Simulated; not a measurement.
# Geometry relaxation, with input and output: Hf32LiO64 (charge +1) (part 1 of 3)

Hf32LiO64 (defect cell, 97 atoms in the cell, total charge +1), computed with DFT, PBEsol, PAW, plane waves.

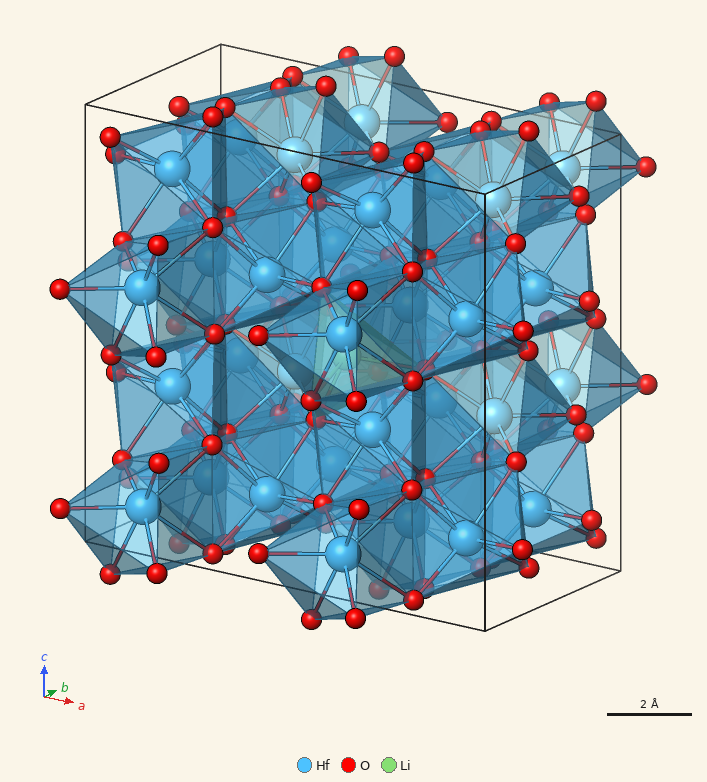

Figure 1. The starting structure (polyhedral view of the cell of the calculation, seen slightly off an axis; polyhedra are completed across the faces of the cell). An atom can appear more than once, as a periodic image.

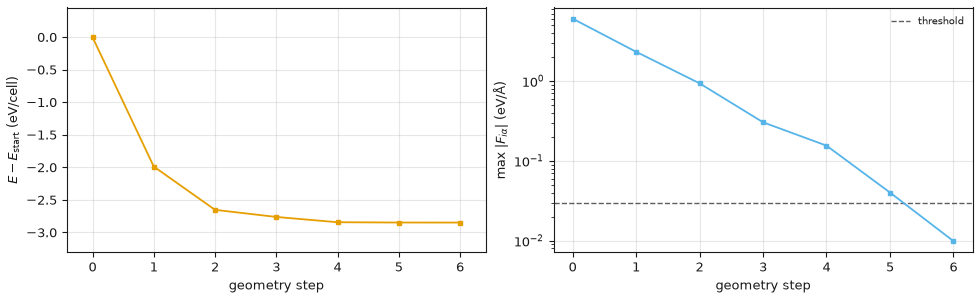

Figure 2. Progress of the relaxation, step by step (the first geometry is step 0 here and step 1 in the log).

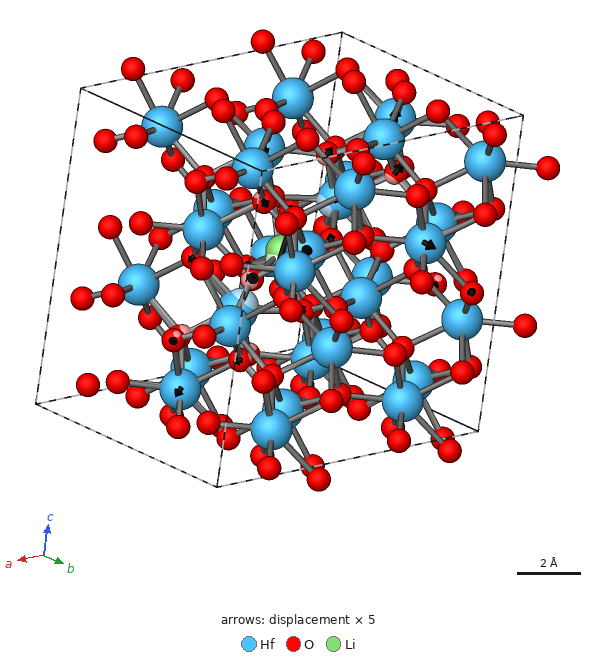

Figure 3. Start (faint) and end (solid) with the displacements as black arrows, magnified 5 times (ball-and-stick view of the cell of the calculation (origin shifted), with bonded neighbours outside it, seen at an oblique angle). The energy falls by 2.847 eV per cell of the calculation in 6 geometry steps. Largest force component: 6.1 eV/Å at the start, 0.0099 eV/Å at the end. The atom that moves furthest is Li97 (0.30 Å). Largest moves by element: Li 0.30 Å, Hf 0.21 Å, O 0.12 Å. The cell stays as it was. Among the contacts that change: O38–Li97 2.171 → 1.859 Å, Hf12–O91 2.352 → 2.215 Å, O49–Li97 1.946 → 2.082 Å, O42–Li97 1.935 → 1.806 Å. Among the angles that change: Hf29–O61–Li97 53.7° → 68.8°, Hf29–O93–Li97 57.3° → 70.0°, O49–Li97–O93 97.2° → 84.7°. (Atoms are counted from 1 in the order of the input.)

The input and output of the run follow.

The input
```yaml
crystal:
  lattice:
    - [10.192033, 0.000000, -0.028122]
    - [0.000000, 10.353053, 0.000000]
    - [-1.730651, 0.000000, 10.398275]
  atoms:
    - { symbol: Hf, position: [0.138363, 0.020895, 0.105004] }
    - { symbol: Hf, position: [0.135783, 0.021863, 0.605162] }
    - { symbol: Hf, position: [0.137199, 0.523475, 0.103084] }
    - { symbol: Hf, position: [0.140276, 0.524470, 0.602999] }
    - { symbol: Hf, position: [0.639642, 0.016704, 0.100283] }
    - { symbol: Hf, position: [0.640717, 0.020029, 0.602750] }
    - { symbol: Hf, position: [0.639090, 0.521885, 0.107297] }
    - { symbol: Hf, position: [0.636648, 0.519787, 0.600253] }
    - { symbol: Hf, position: [0.363365, 0.270595, 0.145585] }
    - { symbol: Hf, position: [0.363051, 0.270434, 0.647602] }
    - { symbol: Hf, position: [0.360526, 0.771848, 0.144525] }
    - { symbol: Hf, position: [0.366614, 0.764417, 0.649629] }
    - { symbol: Hf, position: [0.861033, 0.271416, 0.147136] }
    - { symbol: Hf, position: [0.861988, 0.271267, 0.648774] }
    - { symbol: Hf, position: [0.858661, 0.772486, 0.144095] }
    - { symbol: Hf, position: [0.863494, 0.773850, 0.650765] }
    - { symbol: Hf, position: [0.362933, 0.478077, 0.398044] }
    - { symbol: Hf, position: [0.361703, 0.479463, 0.893283] }
    - { symbol: Hf, position: [0.361766, 0.977293, 0.394193] }
    - { symbol: Hf, position: [0.359363, 0.980790, 0.897517] }
    - { symbol: Hf, position: [0.861363, 0.478460, 0.398278] }
    - { symbol: Hf, position: [0.858244, 0.479373, 0.892450] }
    - { symbol: Hf, position: [0.862803, 0.975523, 0.397614] }
    - { symbol: Hf, position: [0.860850, 0.980774, 0.895068] }
    - { symbol: Hf, position: [0.140831, 0.229907, 0.352338] }
    - { symbol: Hf, position: [0.138676, 0.232850, 0.848942] }
    - { symbol: Hf, position: [0.141076, 0.730482, 0.354636] }
    - { symbol: Hf, position: [0.139199, 0.724063, 0.854358] }
    - { symbol: Hf, position: [0.640993, 0.229712, 0.355713] }
    - { symbol: Hf, position: [0.641052, 0.229272, 0.858464] }
    - { symbol: Hf, position: [0.637465, 0.729727, 0.353250] }
    - { symbol: Hf, position: [0.641644, 0.728269, 0.854892] }
    - { symbol: O, position: [0.036173, 0.168595, 0.170838] }
    - { symbol: O, position: [0.037797, 0.169890, 0.671094] }
    - { symbol: O, position: [0.038479, 0.671839, 0.169263] }
    - { symbol: O, position: [0.033677, 0.668507, 0.670008] }
    - { symbol: O, position: [0.538485, 0.169474, 0.173280] }
    - { symbol: O, position: [0.533839, 0.170821, 0.667733] }
    - { symbol: O, position: [0.535657, 0.668393, 0.172345] }
    - { symbol: O, position: [0.535033, 0.669860, 0.670961] }
    - { symbol: O, position: [0.459897, 0.419611, 0.078375] }
    - { symbol: O, position: [0.464289, 0.420437, 0.576136] }
    - { symbol: O, position: [0.463256, 0.914021, 0.079123] }
    - { symbol: O, position: [0.462365, 0.916819, 0.577384] }
    - { symbol: O, position: [0.966559, 0.420913, 0.079533] }
    - { symbol: O, position: [0.964843, 0.420556, 0.576591] }
    - { symbol: O, position: [0.965234, 0.920502, 0.078947] }
    - { symbol: O, position: [0.964980, 0.918632, 0.581171] }
    - { symbol: O, position: [0.465648, 0.330260, 0.328802] }
    - { symbol: O, position: [0.466739, 0.331934, 0.826831] }
    - { symbol: O, position: [0.467773, 0.834742, 0.331686] }
    - { symbol: O, position: [0.465131, 0.830094, 0.828840] }
    - { symbol: O, position: [0.964843, 0.333551, 0.334072] }
    - { symbol: O, position: [0.964476, 0.329591, 0.833943] }
    - { symbol: O, position: [0.964038, 0.832376, 0.331081] }
    - { symbol: O, position: [0.968982, 0.831938, 0.831977] }
    - { symbol: O, position: [0.037536, 0.081542, 0.423376] }
    - { symbol: O, position: [0.035480, 0.080573, 0.921117] }
    - { symbol: O, position: [0.030426, 0.581502, 0.421226] }
    - { symbol: O, position: [0.036718, 0.583846, 0.922615] }
    - { symbol: O, position: [0.537221, 0.081764, 0.421430] }
    - { symbol: O, position: [0.539004, 0.080123, 0.921153] }
    - { symbol: O, position: [0.534142, 0.582957, 0.419778] }
    - { symbol: O, position: [0.537483, 0.580920, 0.921141] }
    - { symbol: O, position: [0.225966, 0.383095, 0.240226] }
    - { symbol: O, position: [0.225153, 0.381844, 0.736802] }
    - { symbol: O, position: [0.225742, 0.878540, 0.241972] }
    - { symbol: O, position: [0.223061, 0.881125, 0.739870] }
    - { symbol: O, position: [0.721896, 0.381903, 0.239338] }
    - { symbol: O, position: [0.727380, 0.379634, 0.743291] }
    - { symbol: O, position: [0.725511, 0.880012, 0.239041] }
    - { symbol: O, position: [0.721816, 0.879625, 0.739163] }
    - { symbol: O, position: [0.275034, 0.130389, 0.010174] }
    - { symbol: O, position: [0.279930, 0.128640, 0.514140] }
    - { symbol: O, position: [0.276203, 0.626179, 0.008641] }
    - { symbol: O, position: [0.274854, 0.627351, 0.507726] }
    - { symbol: O, position: [0.777388, 0.129998, 0.007588] }
    - { symbol: O, position: [0.775393, 0.129043, 0.508865] }
    - { symbol: O, position: [0.773794, 0.632396, 0.011160] }
    - { symbol: O, position: [0.776411, 0.630482, 0.509754] }
    - { symbol: O, position: [0.276011, 0.121888, 0.260937] }
    - { symbol: O, position: [0.277759, 0.121564, 0.758454] }
    - { symbol: O, position: [0.277206, 0.617541, 0.262713] }
    - { symbol: O, position: [0.274891, 0.618822, 0.761248] }
    - { symbol: O, position: [0.775210, 0.122530, 0.260017] }
    - { symbol: O, position: [0.776894, 0.122709, 0.759723] }
    - { symbol: O, position: [0.779816, 0.620080, 0.257458] }
    - { symbol: O, position: [0.777650, 0.617183, 0.759397] }
    - { symbol: O, position: [0.224730, 0.370227, 0.492232] }
    - { symbol: O, position: [0.224328, 0.370488, 0.988002] }
    - { symbol: O, position: [0.221435, 0.870130, 0.485258] }
    - { symbol: O, position: [0.224298, 0.868592, 0.990701] }
    - { symbol: O, position: [0.724012, 0.371802, 0.490126] }
    - { symbol: O, position: [0.721613, 0.371310, 0.989146] }
    - { symbol: O, position: [0.722196, 0.869960, 0.486637] }
    - { symbol: O, position: [0.720281, 0.869732, 0.989682] }
    - { symbol: Li, position: [0.556790, 0.285131, 0.500213] }
  symmetry: { detect: false }
kpoints:
  mp_grid: { grid: [1, 1, 1], shift: [0.25, 0.25, 0.25] }
hamiltonian:
  xc: pbesol
total_charge: 1
scf:
  occupations: { method: fermi_dirac, width: 0.01 }
relax:
  f_tol: 0.03
  max_steps: 80
  escape_saddle: false
  adjacent_minimum: "off"
output:
  forces: true
  eigenvalues: true
  populations: true
  charged_corrections: { epsilon: 18 }
```

Command:
```bash
dft run in.yaml --threads 4 --pin off --max-ram 61750MiB --runs-dir r --events-out ev --progress --plain --backend cuda --devices 0, --max-vram 37GiB
```

Output
```
Pseudopotentials: kind: paw
Functional definition: PBEsol
  exchange = pbesol_x
  correlation = pbesol_c
Crystal: 97 atoms, lattice volume = 1096.708 Å³
Basis set: ecut = 420 eV, 21483 PW (Γ), exchange–correlation on 144×144×144 points (8 copies of the dense FFT grid, shifted against one another)
Bands: 731, of which v1, the nominal top of the filled ones, is band 609 counted from 1 (608 counted from 0)
Symmetry: 1 space group operations
k-points: 1
Non-local potential: Hf, projectors of the file, l = 0: 3, l = 1: 2, l = 2: 2, l = 3: 3
Non-local potential: O, projectors of the file, l = 0: 2, l = 1: 2, l = 2: 1
Non-local potential: Li, projectors of the file, l = 0: 3, l = 1: 2, l = 2: 1
PAW form: soft (Blöchl's): semilocal exchange-correlation on the pseudo side does not see the compensation charge
PAW frozen core: Hf, regenerated for the run's functional, and the local potential with it (the file was generated under x = pbe(κ = 0.804, μ = 0.2195149727645171), c = pbe(β = 0.06672455060314922))
PAW frozen core: O, regenerated for the run's functional, and the local potential with it (the file was generated under x = pbe(κ = 0.804, μ = 0.2195149727645171), c = pbe(β = 0.06672455060314922))
PAW one-centre angular grid: Hf, 590 points (default); XC on 64 Gauss nodes
PAW one-centre angular grid: O, 110 points (default); XC on 64 Gauss nodes
PAW one-centre angular grid: Li, 110 points (default); XC on 64 Gauss nodes
Initial density: superposition of atomic densities (neutral atoms scaled as one to the charged cell's electrons: chi_scale 0, normalization atom), corrected by the library's trained network
Initial wavefunctions: pseudopotential atomic-orbital guess
Functional: x = pbesol(κ = 0.804, μ = 0.12345679012345678), c = pbesol(β = 0.046)
SCF iter   1: F=—  HF=-535427.468029 eV  |F-HF|=—  |Δ(HF+E_count)|=         —  Δρ=1.98e-2  dr2=3.77e0  ethr=1.77e-3  ⟨swp⟩=6.0  Hψ=2194  notcnv=0  defer=104
preconditioner: auto → Resta (q_TF=auto, 2.776 Å⁻¹)  ε∞=5.5  [insulator: Δε(μ)=3.713 eV  Ē_g=18.024 eV  σ=0.010 eV  W_gap=1.00  n_scr=410 (ndim 8)  ℏωp=38.1 eV  f_vac=0.072  D(μ)=0.00/eV (n_scr^D=0)  ε∞_Penn≈5.5]
SCF iter   2: F=—  HF=-535426.529181 eV  |F-HF|=—  |Δ(HF+E_count)|=   9.39e-1  Δρ=3.53e-3  dr2=5.93e-2  ethr=3.10e-4  ⟨swp⟩=2.0  Hψ=1266  notcnv=0  defer=117
SCF iter   3: F=—  HF=-535426.521238 eV  |F-HF|=—  |Δ(HF+E_count)|=   7.94e-3  Δρ=1.76e-3  dr2=2.29e-2  ethr=4.87e-6  ⟨swp⟩=3.0  Hψ=1197  notcnv=0  defer=117
SCF iter   4: F=—  HF=-535426.526907 eV  |F-HF|=—  |Δ(HF+E_count)|=   5.67e-3  Δρ=6.76e-4  dr2=3.76e-3  ethr=1.88e-6  ⟨swp⟩=2.0  Hψ=1228  notcnv=0  defer=117
SCF iter   5: F=—  HF=-535426.525910 eV  |F-HF|=—  |Δ(HF+E_count)|=   9.97e-4  Δρ=2.19e-4  dr2=4.87e-4  ethr=3.08e-7  ⟨swp⟩=2.0  Hψ=1272  notcnv=0  defer=117
SCF iter   6: F=—  HF=-535426.525938 eV  |F-HF|=—  |Δ(HF+E_count)|=   2.84e-5  Δρ=9.12e-5  dr2=8.24e-5  ethr=4.00e-8  ⟨swp⟩=2.0  Hψ=1223  notcnv=0  defer=117
SCF iter   7: F=-535426.525919 eV  HF=-535426.525924 eV  |F-HF|=5.30e-6  |Δ(HF+E_count)|=   1.46e-5  Δρ=3.15e-5  dr2=1.20e-5  ethr=1.85e-9  ⟨swp⟩=10.0  Hψ=3256  notcnv=0
SCF 1 converged in 7 iterations: F = -535426.525919 eV  dr2 = 1.20e-5
  greatest PAW one-centre occupation: 1.000 electrons in one spin orbital (limit 2), on the Li atom at site 96 (counted from 0), in its partial waves of l = 0
relax step   1: F+E_penalty+E_count = -535426.52591857 eV  Δ(F+E_penalty+E_count) = +0.000e0 eV  max|allowed force component| = 6.062e0 eV/Å  Δτ_max = 0.0000 Å  (7 SCF iters, dr2 threshold 2.25e-5 eV, accepted)
Initial density: handed on by an earlier stage of this run
Initial wavefunctions: those handed on with the density
iter 1 solved again at ethr=1.43e-4 eV; its pass at ethr=3.10e-3 eV (dr2=1.74e0 eV) is discarded
SCF iter   1: F=—  HF=-535428.998922 eV  |F-HF|=—  |Δ(HF+E_count)|=         —  Δρ=1.59e-2  dr2=1.74e0  ethr=1.43e-4  ⟨swp⟩=2.0  Hψ=2272  notcnv=0  defer=115
preconditioner: auto → Resta (q_TF=auto, 2.776 Å⁻¹)  ε∞=5.5  [insulator: Δε(μ)=4.185 eV  Ē_g=18.037 eV  σ=0.010 eV  W_gap=1.00  n_scr=410 (ndim 8)  ℏωp=38.1 eV  f_vac=0.071  D(μ)=0.00/eV (n_scr^D=0)  ε∞_Penn≈5.5]
SCF iter   2: F=—  HF=-535428.587714 eV  |F-HF|=—  |Δ(HF+E_count)|=   4.11e-1  Δρ=7.36e-3  dr2=2.87e-1  ethr=1.43e-4  ⟨swp⟩=4.0  Hψ=1210  notcnv=0  defer=115
SCF iter   3: F=—  HF=-535428.519959 eV  |F-HF|=—  |Δ(HF+E_count)|=   6.78e-2  Δρ=2.43e-3  dr2=3.69e-2  ethr=2.36e-5  ⟨swp⟩=5.0  Hψ=1244  notcnv=0  defer=115
SCF iter   4: F=—  HF=-535428.512689 eV  |F-HF|=—  |Δ(HF+E_count)|=   7.27e-3  Δρ=7.05e-4  dr2=3.86e-3  ethr=3.03e-6  ⟨swp⟩=2.0  Hψ=1347  notcnv=0  defer=115
SCF iter   5: F=—  HF=-535428.512829 eV  |F-HF|=—  |Δ(HF+E_count)|=   1.40e-4  Δρ=1.74e-4  dr2=4.45e-4  ethr=3.17e-7  ⟨swp⟩=2.0  Hψ=1229  notcnv=0  defer=115
SCF iter   6: F=—  HF=-535428.512693 eV  |F-HF|=—  |Δ(HF+E_count)|=   1.36e-4  Δρ=9.36e-5  dr2=1.32e-4  ethr=3.65e-8  ⟨swp⟩=3.0  Hψ=1232  notcnv=0  defer=115
SCF iter   7: F=-535428.512688 eV  HF=-535428.512696 eV  |F-HF|=7.86e-6  |Δ(HF+E_count)|=   2.25e-6  Δρ=4.24e-5  dr2=2.50e-5  ethr=8.21e-9  ⟨swp⟩=10.0  Hψ=3381  notcnv=0
SCF 2 converged in 7 iterations: F = -535428.512688 eV  dr2 = 2.50e-5
relax step   2: F+E_penalty+E_count = -535428.51268776 eV  Δ(F+E_penalty+E_count) = -1.987e0 eV  max|allowed force component| = 2.330e0 eV/Å  Δτ_max = 0.1907 Å  (7 SCF iters, dr2 threshold 1.00e-4 eV, accepted)
SCF iter   1: F=—  HF=-535429.237746 eV  |F-HF|=—  |Δ(HF+E_count)|=         —  Δρ=6.16e-3  dr2=2.49e-1  ethr=3.65e-4  ⟨swp⟩=4.0  Hψ=1509  notcnv=0  defer=115
preconditioner: auto → Resta (q_TF=auto, 2.776 Å⁻¹)  ε∞=5.5  [insulator: Δε(μ)=4.249 eV  Ē_g=18.029 eV  σ=0.010 eV  W_gap=1.00  n_scr=410 (ndim 8)  ℏωp=38.1 eV  f_vac=0.071  D(μ)=0.00/eV (n_scr^D=0)  ε∞_Penn≈5.5]
relax step   3: F+E_penalty+E_count = -535429.17774170 eV  Δ(F+E_penalty+E_count) = -6.651e-1 eV  max|allowed force component| = 9.379e-1 eV/Å  Δτ_max = 0.1478 Å  (5 SCF iters, dr2 threshold 1.00e-4 eV, accepted)
preconditioner: auto → Resta (q_TF=auto, 2.776 Å⁻¹)  ε∞=5.5  [insulator: Δε(μ)=4.228 eV  Ē_g=18.026 eV  σ=0.010 eV  W_gap=1.00  n_scr=410 (ndim 8)  ℏωp=38.1 eV  f_vac=0.069  D(μ)=0.00/eV (n_scr^D=0)  ε∞_Penn≈5.5]
relax step   4: F+E_penalty+E_count = -535429.28701793 eV  Δ(F+E_penalty+E_count) = -1.093e-1 eV  max|allowed force component| = 3.049e-1 eV/Å  Δτ_max = 0.1992 Å  (6 SCF iters, dr2 threshold 1.00e-4 eV, accepted)
preconditioner: auto → Resta (q_TF=auto, 2.776 Å⁻¹)  ε∞=5.5  [insulator: Δε(μ)=4.262 eV  Ē_g=18.028 eV  σ=0.010 eV  W_gap=1.00  n_scr=410 (ndim 8)  ℏωp=38.1 eV  f_vac=0.069  D(μ)=0.00/eV (n_scr^D=0)  ε∞_Penn≈5.5]
SCF iter   5: F=—  HF=-535429.368241 eV  |F-HF|=—  |Δ(HF+E_count)|=   2.39e-5  Δρ=6.37e-5  dr2=4.21e-5  ethr=4.10e-8  ⟨swp⟩=2.0  Hψ=1222  notcnv=0  defer=117
SCF iter   6: F=—  HF=-535429.368244 eV  |F-HF|=—  |Δ(HF+E_count)|=   3.05e-6  Δρ=3.20e-5  dr2=1.03e-5  ethr=8.06e-10  ⟨swp⟩=12.0  Hψ=3646  notcnv=0
SCF iter   7: F=-535429.368242 eV  HF=-535429.368242 eV  |F-HF|=1.63e-7  |Δ(HF+E_count)|=   1.87e-6  Δρ=1.02e-5  dr2=1.28e-6  ethr=8.06e-10  ⟨swp⟩=5.0  Hψ=2525  notcnv=0
SCF 5 converged in 7 iterations: F = -535429.368242 eV  dr2 = 1.28e-6
relax step   5: F+E_penalty+E_count = -535429.36824207 eV  Δ(F+E_penalty+E_count) = -8.122e-2 eV  max|allowed force component| = 1.554e-1 eV/Å  Δτ_max = 0.1189 Å  (7 SCF iters, dr2 threshold 9.82e-6 eV, accepted)
SCF iter   1: F=—  HF=-535429.365954 eV  |F-HF|=—  |Δ(HF+E_count)|=         —  Δρ=8.14e-4  dr2=4.43e-3  ethr=1.50e-6  ⟨swp⟩=3.0  Hψ=1468  notcnv=0  defer=117
preconditioner: auto → Resta (q_TF=auto, 2.776 Å⁻¹)  ε∞=5.5  [insulator: Δε(μ)=4.256 eV  Ē_g=18.025 eV  σ=0.010 eV  W_gap=1.00  n_scr=410 (ndim 8)  ℏωp=38.1 eV  f_vac=0.070  D(μ)=0.00/eV (n_scr^D=0)  ε∞_Penn≈5.5]
SCF iter   2: F=—  HF=-535429.364915 eV  |F-HF|=—  |Δ(HF+E_count)|=   1.04e-3  Δρ=4.03e-4  dr2=1.05e-3  ethr=3.64e-7  ⟨swp⟩=2.0  Hψ=1422  notcnv=0  defer=117
SCF iter   3: F=—  HF=-535429.372783 eV  |F-HF|=—  |Δ(HF+E_count)|=   7.87e-3  Δρ=1.24e-4  dr2=1.38e-4  ethr=8.62e-8  ⟨swp⟩=2.0  Hψ=1196  notcnv=0  defer=117
SCF iter   4: F=—  HF=-535429.372754 eV  |F-HF|=—  |Δ(HF+E_count)|=   2.94e-5  Δρ=3.58e-5  dr2=1.54e-5  ethr=1.13e-8  ⟨swp⟩=2.0  Hψ=1223  notcnv=0  defer=117
SCF iter   5: F=-535429.372750 eV  HF=-535429.372753 eV  |F-HF|=2.29e-6  |Δ(HF+E_count)|=   1.23e-6  Δρ=1.25e-5  dr2=1.93e-6  ethr=2.09e-10  ⟨swp⟩=10.0  Hψ=3156  notcnv=0
SCF 6 converged in 5 iterations: F = -535429.372750 eV  dr2 = 1.93e-6
relax step   6: F+E_penalty+E_count = -535429.37275048 eV  Δ(F+E_penalty+E_count) = -4.508e-3 eV  max|allowed force component| = 4.017e-2 eV/Å  Δτ_max = 0.0180 Å  (5 SCF iters, dr2 threshold 2.55e-6 eV, accepted)
SCF iter   1: F=—  HF=-535429.365303 eV  |F-HF|=—  |Δ(HF+E_count)|=         —  Δρ=2.78e-4  dr2=5.41e-4  ethr=5.98e-7  ⟨swp⟩=2.0  Hψ=1431  notcnv=0  defer=117
preconditioner: auto → Resta (q_TF=auto, 2.776 Å⁻¹)  ε∞=5.5  [insulator: Δε(μ)=4.257 eV  Ē_g=18.025 eV  σ=0.010 eV  W_gap=1.00  n_scr=410 (ndim 8)  ℏωp=38.1 eV  f_vac=0.070  D(μ)=0.00/eV (n_scr^D=0)  ε∞_Penn≈5.5]
SCF iter   2: F=—  HF=-535429.365206 eV  |F-HF|=—  |Δ(HF+E_count)|=   9.76e-5  Δρ=1.42e-4  dr2=1.47e-4  ethr=4.44e-8  ⟨swp⟩=1.0  Hψ=841  notcnv=0  defer=117
SCF iter   3: F=—  HF=-535429.373542 eV  |F-HF|=—  |Δ(HF+E_count)|=   8.34e-3  Δρ=4.65e-5  dr2=2.29e-5  ethr=1.21e-8  ⟨swp⟩=2.0  Hψ=1191  notcnv=0  defer=117
SCF iter   4: F=—  HF=-535429.373309 eV  |F-HF|=—  |Δ(HF+E_count)|=   2.33e-4  Δρ=1.35e-5  dr2=2.32e-6  ethr=1.88e-9  ⟨swp⟩=2.0  Hψ=1191  notcnv=0  defer=117
SCF iter   5: F=—  HF=-535429.373309 eV  |F-HF|=—  |Δ(HF+E_count)|=   1.97e-7  Δρ=4.03e-6  dr2=2.03e-7  ethr=1.90e-10  ⟨swp⟩=2.0  Hψ=1191  notcnv=0  defer=117
SCF iter   6: F=-535429.373309 eV  HF=-535429.373309 eV  |F-HF|=8.48e-8  |Δ(HF+E_count)|=   3.38e-8  Δρ=2.26e-6  dr2=5.35e-8  ethr=8.21e-12  ⟨swp⟩=9.0  Hψ=3086  notcnv=0
SCF 7 converged in 6 iterations: F = -535429.373309 eV  dr2 = 5.35e-8
relax step   7: F+E_penalty+E_count = -535429.37330907 eV  Δ(F+E_penalty+E_count) = -5.586e-4 eV  max|allowed force component| = 9.891e-3 eV/Å  Δτ_max = 0.0075 Å  (6 SCF iters, accepted)
SCF converged after 6 iterations
Free energy (F): -535429.373309 eV
Harris-Foulkes:  -535429.373309 eV  (|F-HF|=8.48e-8)
Internal energy: -535429.373309 eV  (E = F + TS)
E sigma→0 (E₀):  -535429.373309 eV
Fermi energy:    16.244272 eV
```

The PBEsol relaxation behind this (97 atoms in its input) needed 23 s of wall time on one NVIDIA H100 GPU, with 4 threads of AMD EPYC 7R13. The host was shared with other jobs. The program was a development build.
